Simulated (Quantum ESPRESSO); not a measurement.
## O K ELNES/XANES of NiO (Fm-3m) from DFT

What does one-electron theory with a core hole give for the O K edge of NiO (Fm-3m)?

Program: Quantum ESPRESSO 7.5. Level of theory: X-ray absorption near-edge structure, plane-wave PAW PBE+U, one-electron final states by a Lanczos continued fraction. Results are calculated unless marked as measured.

## 1. The starting structure

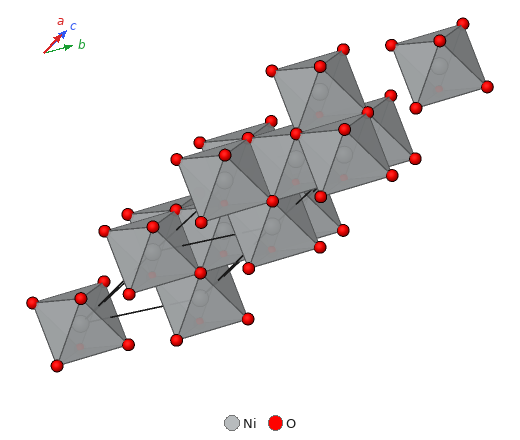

The cell as given, from a free direction (nickel light grey, oxygen red). 2×1×1 cells are drawn. Some periodic images of atoms are drawn too.

## 2. Ground state of the crystal

The ground state comes first: it tells whether the system has a gap, which decides how the excited electron is treated.

Contents of scf.in:

```
&control
   calculation='scf', prefix='x', pseudo_dir='../pp', outdir='tmp', tprnfor=.true.
/
&system
   ibrav=0, nat=4, ntyp=4, nbnd=20
   ecutwfc=50, ecutrho=360
   occupations='smearing', smearing='mv', degauss=0.015
   nspin=2
   starting_magnetization(1)=0.20
   starting_magnetization(2)=-0.20
/
&electrons
   conv_thr=4.0e-08, electron_maxstep=120
   mixing_beta=0.3, mixing_mode='local-TF'
/
ATOMIC_SPECIES
Ni 1.0 Ni.pbe-n-kjpaw.UPF
Ni2 1.0 Ni.pbe-n-kjpaw.UPF
Oa 1.0 O.pbe-n-kjpaw.UPF
O 1.0 O.pbe-n-kjpaw.UPF
CELL_PARAMETERS angstrom
  2.08590164 2.08590164 4.17180328
  4.17180328 2.08590164 2.08590164
  2.08590164 4.17180328 2.08590164
ATOMIC_POSITIONS crystal
Ni   0.00000000 0.00000000 0.00000000
Ni2  0.50000000 0.50000000 0.50000000
Oa   0.25000000 0.25000000 0.25000000
O    0.75000000 0.75000000 0.75000000
K_POINTS automatic
10 10 10 0 0 0
HUBBARD (ortho-atomic)
U Ni-3d 7
U Ni2-3d 7
```

Contents of Ni.pbe-n-kjpaw.ld1.in:

```
&input
   title='Ni', zed=28., rel=1, iswitch=3, dft='PBE',
   config='[Ar] 4s2 4p0 3d8'
/
&inputp
   file_pseudopw='Ni.pbe-n-kjpaw.UPF', author='',
   lpaw=.true.,
   pseudotype=3,
   lloc=-1,
   rcloc=2.1,
   which_augfun='PSQ',
   rmatch_augfun_nc=.true.,
   nlcc=.true.,
   new_core_ps=.true.,
   rcore=1.0,
   tm=.true.,
   lgipaw_reconstruction=.true., use_paw_as_gipaw=.true.
/
6
4S 1 0 2.00  0.00  1.30  2.20  0.0
4S 1 0 0.00  6.30  1.30  2.20  0.0
4P 2 1 0.00  0.00  1.30  2.20  0.0
4P 2 1 0.00  6.50  1.30  2.20  0.0
3D 3 2 8.00  0.00  1.30  1.80  0.0
3D 3 2 0.00 -0.40  1.30  1.80  0.0
```

Contents of O.pbe-n-kjpaw.ld1.in:

```
&input
   title='O', zed=8., rel=1, iswitch=3, dft='PBE',
   config='[He] 2s2 2p4'
/
&inputp
   file_pseudopw='O.pbe-n-kjpaw.UPF', author='',
   lpaw=.true.,
   pseudotype=3,
   lloc=-1,
   rcloc=1.1,
   which_augfun='PSQ',
   rmatch_augfun_nc=.true.,
   nlcc=.true.,
   new_core_ps=.true.,
   rcore=0.7,
   tm=.true.,
   lgipaw_reconstruction=.true., use_paw_as_gipaw=.true.
/
4
2S  1  0  2.00  0.00  1.00  1.30  0.0
2S  1  0  0.00  1.00  1.00  1.30  0.0
2P  2  1  4.00  0.00  0.90  1.35  0.0
2P  2  1  0.00  0.05  0.90  1.35  0.0
```

Started as:

```sh
OMP_NUM_THREADS=1 mpirun --oversubscribe --bind-to none -np 8 pw.x -nk 8 -in scf.in > scf.out
```

Output:

```text
     [... banner and references ...]
using ibrav=0 with symmetry is DISCOURAGED, use correct ibrav instead

     G-vector sticks info
     --------------------

     Using Slab Decomposition

     bravais-lattice index     =            0
     lattice parameter (alat)  =       9.6554  a.u.
     unit-cell volume          =     244.9842 (a.u.)^3
     number of atoms/cell      =            4
     number of atomic types    =            4
     number of electrons       =        32.00
     number of Kohn-Sham states=           20
     kinetic-energy cutoff     =      50.0000  Ry
     charge density cutoff     =     360.0000  Ry
     scf convergence threshold =      4.0E-08
     mixing beta               =       0.3000
     number of iterations used =            8  local-TF  mixing
     Exchange-correlation= SLA  PW   PBX  PBC
                           (   1   4   3   4   0   0   0)
     Hubbard projectors: ortho-atomic
     Hubbard parameters of DFT+U (Dudarev formulation) in eV:
     U(Ni-3d) =  7.0000
     U(Ni2-3d) =  7.0000

     Internal variables: lda_plus_u =T, lda_plus_u_kind = 0

     Internal variables: orbital_resolved =F, hub_pot_fix =F, apply_U = F

     celldm(1)=   9.655357  celldm(2)=   0.000000  celldm(3)=   0.000000
     celldm(4)=   0.000000  celldm(5)=   0.000000  celldm(6)=   0.000000

     crystal axes: (cart. coord. in units of alat)
               a(1) = (   0.408248   0.408248   0.816497 )
               a(2) = (   0.816497   0.408248   0.408248 )
               a(3) = (   0.408248   0.816497   0.408248 )

     reciprocal axes: (cart. coord. in units 2 pi/alat)
               b(1) = ( -0.612372 -0.612372  1.837117 )
               b(2) = (  1.837117 -0.612372 -0.612372 )
               b(3) = ( -0.612372  1.837117 -0.612372 )

     PseudoPot. #1 for Ni:     Pseudo is Projector augmented-wave + core cor, Zval = 10.0

     PseudoPot. #2 for Ni:     Pseudo is Projector augmented-wave + core cor, Zval = 10.0

     ../pp/O.pbe-n-kjpaw.UPF
     Pseudo is Projector augmented-wave + core cor, Zval =  6.0
     Shape of augmentation charge: PSQ
     Using radial grid of 1095 points,  4 beta functions with:
                l(1) =   0
                l(2) =   0
                l(3) =   1
                l(4) =   1
     Q(r) pseudized with 0 coefficients

     ../pp/O.pbe-n-kjpaw.UPF
     Pseudo is Projector augmented-wave + core cor, Zval =  6.0
     Shape of augmentation charge: PSQ
     Using radial grid of 1095 points,  4 beta functions with:
                l(1) =   0
                l(2) =   0
                l(3) =   1
                l(4) =   1
     Q(r) pseudized with 0 coefficients

     atomic species   valence    mass     pseudopotential
     Ni               10.00     1.00000     Ni( 1.00)
     Ni2              10.00     1.00000     Ni( 1.00)
     Oa                6.00     1.00000     O ( 1.00)
     O                 6.00     1.00000     O ( 1.00)

     Starting magnetic structure
     atomic species   magnetization
     Ni              0.200
     Ni2            -0.200
     Oa              0.000
     O               0.000

      6 Sym. Ops. (no inversion) found

   Cartesian axes

     site n.     atom                  positions (alat units)
         1        Ni     tau(   1) = (   0.0000000   0.0000000   0.0000000  )
         2        Ni2    tau(   2) = (   0.8164966   0.8164966   0.8164966  )
         3        Oa     tau(   3) = (   0.4082483   0.4082483   0.4082483  )
         4        O      tau(   4) = (   1.2247449   1.2247449   1.2247449  )

     number of k points=   116  Marzari-Vanderbilt smearing, width (Ry)=  0.0150

     Number of k-points >= 100: set verbosity='high' to print them.

     Dense  grid:    28291 G-vectors     FFT dimensions: (  60,  60,  60)

     Smooth grid:    11717 G-vectors     FFT dimensions: (  45,  45,  45)

     Generating pointlists ...
[...]
absolute magnetization    =     3.58 Bohr mag/cell

     iteration #  5     ecut=    50.00 Ry     beta= 0.30
     Davidson diagonalization with overlap
     ethr =  6.10E-05,  avg # of iterations =  6.4

     total energy              =    -454.44384143 Ry
     estimated scf accuracy    <       0.01722259 Ry

     total magnetization       =    -0.00 Bohr mag/cell
     absolute magnetization    =     3.61 Bohr mag/cell

[...]
c_bands:  1 eigenvalues not converged
[...]
total energy              =    -454.44355464 Ry
[...]
iteration # 16     ecut=    50.00 Ry     beta= 0.30
     Davidson diagonalization with overlap
     ethr =  1.17E-08,  avg # of iterations =  2.0

     total energy              =    -454.44355510 Ry
     estimated scf accuracy    <       0.00000064 Ry

     total magnetization       =    -0.00 Bohr mag/cell
     absolute magnetization    =     3.64 Bohr mag/cell

     iteration # 17     ecut=    50.00 Ry     beta= 0.30
     Davidson diagonalization with overlap
     ethr =  1.99E-09,  avg # of iterations =  2.3

     total energy              =    -454.44355500 Ry
     estimated scf accuracy    <       0.00000040 Ry

     total magnetization       =    -0.00 Bohr mag/cell
     absolute magnetization    =     3.64 Bohr mag/cell

     iteration # 18     ecut=    50.00 Ry     beta= 0.30
     Davidson diagonalization with overlap
     ethr =  1.26E-09,  avg # of iterations =  4.0

     Magnetic moment per site  (integrated on atomic sphere of radius R)
     atom   1 (R=0.168)  charge=  7.6593  magn=  1.6941
     atom   2 (R=0.168)  charge=  7.6593  magn= -1.6941
     atom   3 (R=0.168)  charge=  5.7389  magn=  0.0000
     atom   4 (R=0.168)  charge=  5.7389  magn= -0.0000

     End of self-consistent calculation

     =================== HUBBARD OCCUPATIONS ===================
     ------------------------ ATOM    1 ------------------------
     Tr[ns(  1)] (up, down, total) =   4.98063  3.25119  8.23182
     Atomic magnetic moment for atom   1 =   1.72943
[...]
SPIN  2
     eigenvalues:
[...]
eigenvectors (columns):
[...]
occupation matrix ns (before diag.):
[...]
------------------------ ATOM    2 ------------------------
     Tr[ns(  2)] (up, down, total) =   3.25119  4.98062  8.23182
     Atomic magnetic moment for atom   2 =  -1.72943
     SPIN  1
     eigenvalues:
[...]
eigenvectors (columns):
[...]
occupation matrix ns (before diag.):
[...]
SPIN  2
     eigenvalues:
[...]
eigenvectors (columns):
[...]
occupation matrix ns (before diag.):
[...]
-0.000 -0.000  0.997  0.000  0.000
       0.000 -0.000  0.000  0.995 -0.000
      -0.000  0.000  0.000 -0.000  0.997

     Number of occupied Hubbard levels =   16.4636

     Number of k-points >= 100: set verbosity='high' to print the bands.

     the Fermi energy is    12.7051 ev

!    total energy              =    -454.44355513 Ry
     total all-electron energy =     -6383.920746 Ry
     estimated scf accuracy    <          1.2E-09 Ry
     smearing contrib. (-TS)   =      -0.00000000 Ry
     internal energy E=F+TS    =    -454.44355513 Ry

     The total energy is F=E-TS. E is the sum of the following terms:
     one-electron contribution =     -29.53426400 Ry
     hartree contribution      =      54.24142019 Ry
     xc contribution           =     -98.58623973 Ry
     ewald contribution        =    -191.36244238 Ry
     Hubbard energy            =       0.13620944 Ry
     one-center paw contrib.   =    -189.33823865 Ry

     total magnetization       =    -0.00 Bohr mag/cell
     absolute magnetization    =     3.64 Bohr mag/cell

     convergence has been achieved in  18 iterations

     Forces acting on atoms (cartesian axes, Ry/au):

     atom    1 type  1   force =    -0.00000377   -0.00000377   -0.00000377
     atom    2 type  2   force =    -0.00000028   -0.00000028   -0.00000028
     atom    3 type  3   force =     0.00000165    0.00000165    0.00000165
     atom    4 type  4   force =     0.00000240    0.00000240    0.00000240

     Total force =     0.000008     Total SCF correction =     0.000011
     SCF correction compared to forces is large: reduce conv_thr to get better values

     XML data file, charge density, pseudopotentials, collected wavefunctions

=------------------------------------------------------------------------------=
   JOB DONE.
=------------------------------------------------------------------------------=
```

Run time: 3.1 min. Hardware: 8 MPI ranks of Arm Neoverse N1, shared host; peak memory 0.16 GiB; 25 min of CPU time.

Absorbing atoms carry a label of their own (element plus a letter or digit), as the spectrum program needs them as separate species.

The mesh shows a gap of 3.16 eV, so the hole is first treated in a charged cell, without the excited electron.

Site moments (μB): 1.69, -1.69, 0.00, 0.00.

## 3. Spectrum without a core hole, O atom 3

This cheap baseline ignores the attraction of the hole: it shows the absorber's empty states as they are in the ground state.

The absorber has 6 Ni at 2.09 Å (octahedral, site symmetry m-3m).

Contents of xspectra.in:

```
&input_xspectra
   calculation='xanes_dipole', edge='K'
   prefix='x', outdir='tmp', xiabs=3, xe0=11.9897
   xonly_plot=.false., x_save_file='xanes.sav'
   xniter=3000, xcheck_conv=20, xerror=0.005
   xcoordcrys=.false., xepsilon(1)=1, xepsilon(2)=0, xepsilon(3)=0
/
&plot
   xnepoint=413, xemin=-10, xemax=45, terminator=.true., cut_occ_states=.true.
   xgamma=0.4
/
&pseudos
   filecore='../O.wfc'
/
&cut_occ
   cut_desmooth=0.1, cut_stepl=0.05, cut_stepu=0.05, cut_ierror=1e-5
/
9 9 9 0 0 0
```

Started as:

```sh
OMP_NUM_THREADS=1 mpirun --oversubscribe --bind-to none -np 8 xspectra.x -nk 8 -in xspectra.in > xspectra.out
```

Output:

```text
     [... banner and references ...]
Reading input_file

     calculation: xanes_dipole

     xepsilon  [cartesian coordinates]:   1.000000   0.000000   0.000000

     xonly_plot: FALSE
        => complete calculation: Lanczos + spectrum plot

     filecore (core-wavefunction file): ../O.wfc

     main plot parameters:
        cut_occ_states: TRUE
        gamma_mode:  constant
        -> using xgamma [eV]:  0.40
        xemin [eV]: -10.00
        xemax [eV]:  45.00
        xnepoint:  413
        xe0 [eV]:  11.989700 (energy zero read in input file)

[...]
Results of STEP 1 successfully written in x_save_file
     x_save_file name:
     ->  xanes.sav
     x_save_file version:  2

     ... End STEP 1 ...

     ... Begin STEP 2 ...

     The spectrum is calculated using the following parameters:
        xe0 [eV]:   11.9897
        the occupied states are elimintate from the spectrum
        xemin [eV]: -10.00
        xemax [eV]:  45.00
        xnepoint:  413
        constant broadening parameter [eV]:    0.400
        Core level energy [eV]:  -543.1
         (from electron binding energy of neutral atoms in X-ray data booklet)

     Cross-section successfully written in xanes.dat

     ... End STEP 2 ...

                                END JOB XSpectra
```

Run time: 4.2 min. Hardware: 8 MPI ranks; peak memory 0.16 GiB; 34 min of CPU time.

The O K spectrum, O atom 3, no core hole (energy from the lowest empty level; intensity scaled to a mean of 1 over the first 20 eV; the points at xe0, where the cut of filled states can leave a spike, are interpolated):

| E (eV) | intensity |
| --- | --- |
| -2.0 | 0.05 |
| -0.5 | 0.10 |
| 1.0 | 0.82 |
| 2.5 | 0.52 |
| 4.0 | 0.83 |
| 5.5 | 1.33 |
| 7.0 | 1.13 |
| 8.5 | 2.92 |
| 10.0 | 1.97 |
| 11.5 | 0.56 |
| 13.0 | 0.86 |
| 14.5 | 0.98 |
| 16.0 | 0.52 |
| 17.5 | 0.36 |
| 19.0 | 0.26 |
| 20.5 | 0.24 |
| 22.0 | 0.31 |
| 23.5 | 0.43 |
| 25.0 | 0.26 |
| 26.5 | 0.31 |
| 28.0 | 0.88 |
| 29.5 | 1.73 |
| 31.0 | 1.10 |

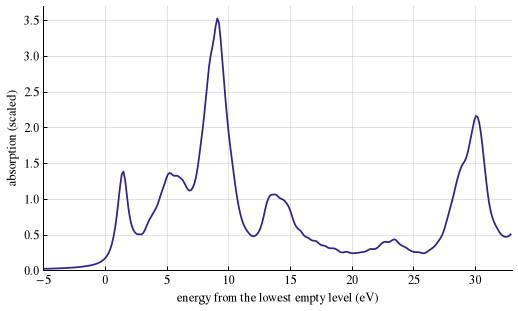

The O K edge, O atom 3, no core hole: main maxima at 1.5, 5.2 and 9.1 eV.

Main maxima below 24 eV (height): 1.5 eV (1.38), 5.2 eV (1.36), 9.1 eV (3.52), 13.8 eV (1.06) and 23.4 eV (0.43). A K edge sees empty p states; the first features are O p mixed into the empty d states of the Ni neighbours, and the broad ones above probably into the cations' higher empty bands.

## 4. Another broadening

The final state's lifetime shortens with energy, so measured features broaden above the edge; the saved Lanczos coefficients are redrawn with a width that grows.

Contents of xspectra_plot.in:

```
&input_xspectra
   calculation='xanes_dipole', edge='K'
   prefix='x', outdir='tmp', xiabs=3, xe0=11.9897
   xonly_plot=.true., x_save_file='xanes.sav'
   xniter=3000, xcheck_conv=20, xerror=0.005
   xcoordcrys=.false., xepsilon(1)=1, xepsilon(2)=0, xepsilon(3)=0
/
&plot
   xnepoint=413, xemin=-10, xemax=45, terminator=.true., cut_occ_states=.true.
   gamma_mode='variable', gamma_energy(1)=4, gamma_energy(2)=25, gamma_value(1)=0.3, gamma_value(2)=2.5
/
&pseudos
   filecore='../O.wfc'
/
&cut_occ
   cut_desmooth=0.1, cut_stepl=0.05, cut_stepu=0.05, cut_ierror=1e-5
/
9 9 9 0 0 0
```

Started as:

```sh
OMP_NUM_THREADS=1 xspectra.x -in xspectra_plot.in > xspectra_plot.out
```

Output:

```text
     [... banner and references ...]
Reading input_file
     -------------------------------------------------------------------------

     calculation: xanes_dipole

     xonly_plot: TRUE
        => only the spectrum plot

     main plot parameters:
        cut_occ_states: TRUE
        gamma_mode:  variable
        -> first, constant up to point ( 4.00, 0.30) [eV]
        -> then, linear up to point (25.00, 2.50) [eV]
        -> finally, constant up to xemax
        xemin [eV]: -10.00
        xemax [eV]:  45.00
        xnepoint:  413
[...]
xemin [eV]: -10.00
        xemax [eV]:  45.00
        xnepoint:  413
        energy-dependent broadening parameter:
         -> first, constant up to point ( 4.00, 0.30) [eV]
         -> then, linear up to point (25.00, 2.50) [eV]
         -> finally, constant up to xemax
        Core level energy [eV]:  -543.1
         (from electron binding energy of neutral atoms in X-ray data booklet)

     Cross-section successfully written in xanes.dat

     -------------------------------------------------------------------------
                                END JOB XSpectra
     -------------------------------------------------------------------------
[key lines of the parts left out:]
Fermi level [eV]:  10.4081
```

Run time: 19 s. Hardware: 1 MPI rank; peak memory 0.14 GiB.

With a Lorentzian half width 0.3 eV up to 4 eV, rising linearly to 2.5 eV at 25 eV (counted from xe0, 1.6 eV below the zero used here), the maxima are 1.5 eV (1.69) and 9.0 eV (2.44).

## 5. Supercell without a hole, the energy reference

The photon energy needs a difference of total energies, so the cell and mesh of the coming hole run are first run without a hole.

Contents of scf.in:

```
&control
   calculation='scf', prefix='x', pseudo_dir='../pp', outdir='tmp', tprnfor=.true.
/
&system
   ibrav=0, nat=16, ntyp=3, nbnd=79
   ecutwfc=50, ecutrho=360
   occupations='smearing', smearing='gaussian', degauss=0.003
   nspin=2
   starting_magnetization(1)=0.20
   starting_magnetization(2)=-0.20
/
&electrons
   conv_thr=1.6e-07, electron_maxstep=120
   mixing_beta=0.3, mixing_mode='local-TF'
/
ATOMIC_SPECIES
Ni 1.0 Ni.pbe-n-kjpaw.UPF
Ni2 1.0 Ni.pbe-n-kjpaw.UPF
O 1.0 O.pbe-n-kjpaw.UPF
CELL_PARAMETERS angstrom
  -4.17180328 4.17180328 0.00000000
  -4.17180328 -4.17180328 0.00000000
  4.17180328 0.00000000 4.17180328
ATOMIC_POSITIONS crystal
Ni   0.00000000 0.00000000 0.00000000
Ni   0.50000000 0.00000000 0.00000000
Ni   0.50000000 0.50000000 0.50000000
Ni   0.00000000 0.50000000 0.50000000
Ni2  0.50000000 0.50000000 0.00000000
Ni2  0.00000000 0.50000000 0.00000000
Ni2  0.00000000 0.00000000 0.50000000
Ni2  0.50000000 0.00000000 0.50000000
O    0.25000000 0.75000000 0.50000000
O    0.75000000 0.75000000 0.50000000
O    0.75000000 0.25000000 0.00000000
O    0.25000000 0.25000000 0.00000000
O    0.75000000 0.25000000 0.50000000
O    0.25000000 0.25000000 0.50000000
O    0.25000000 0.75000000 0.00000000
O    0.75000000 0.75000000 0.00000000
K_POINTS automatic
4 4 4 0 0 0
HUBBARD (ortho-atomic)
U Ni-3d 7
U Ni2-3d 7
```

Started as:

```sh
OMP_NUM_THREADS=1 mpirun --oversubscribe --bind-to none -np 8 pw.x -nk 8 -in scf.in > scf.out
```

Output:

```text
     [... banner and references ...]
[banner, memory and clock lines left out]
Found identity + ( -0.5000 -0.0000  0.0000) symmetry
     This is a supercell, fractional translations are disabled
     using ibrav=0 with symmetry is DISCOURAGED, use correct ibrav instead

     G-vector sticks info

     bravais-lattice index     =            0
     lattice parameter (alat)  =      11.1490  a.u.
[...]
atom    3 type  1   force =     0.00000000   -0.00000000   -0.00000000
[...]
atom   15 type  3   force =     0.00001651   -0.00000590    0.00001651
     atom   16 type  3   force =    -0.00000590    0.00001651    0.00001651

     Total force =     0.000091     Total SCF correction =     0.000095
     SCF correction compared to forces is large: reduce conv_thr to get better values

     XML data file, charge density, pseudopotentials, collected wavefunctions
[key lines of the parts left out:]
!    total energy              =   -1817.77419789 Ry
total magnetization       =     0.00 Bohr mag/cell
the Fermi energy is    11.9746 ev
convergence has been achieved in  15 iterations
```

Elapsed: 5.7 min, on 8 MPI ranks; peak memory 0.3 GiB; 46 min of CPU time.

Reference energy: -347430.666 eV with the cores included.

(Part 1 of 4 ends here.)

[Banner, clock and machine lines of the logs are left out without a mark of their own.]

[Logs are printed without paths, hosts, clocks, repeated set-up lines and the standing remarks that a program may print on its own settings, such as how far it seeks lower states.]

[Hosts, paths, dates, database ids (printed as entryN), source tags and the programs' standing remarks are cut or masked in the printed files.]

[Lists of maxima count a maximum above −3 eV only where it reaches 4 % of the highest in the window and stands out from its surroundings by 2 % of it (1.5 % where it reaches 55 %); shoulders and weaker maxima are passed over, and of the rest the first, up to two pre-edge ones and the few strongest are named.]
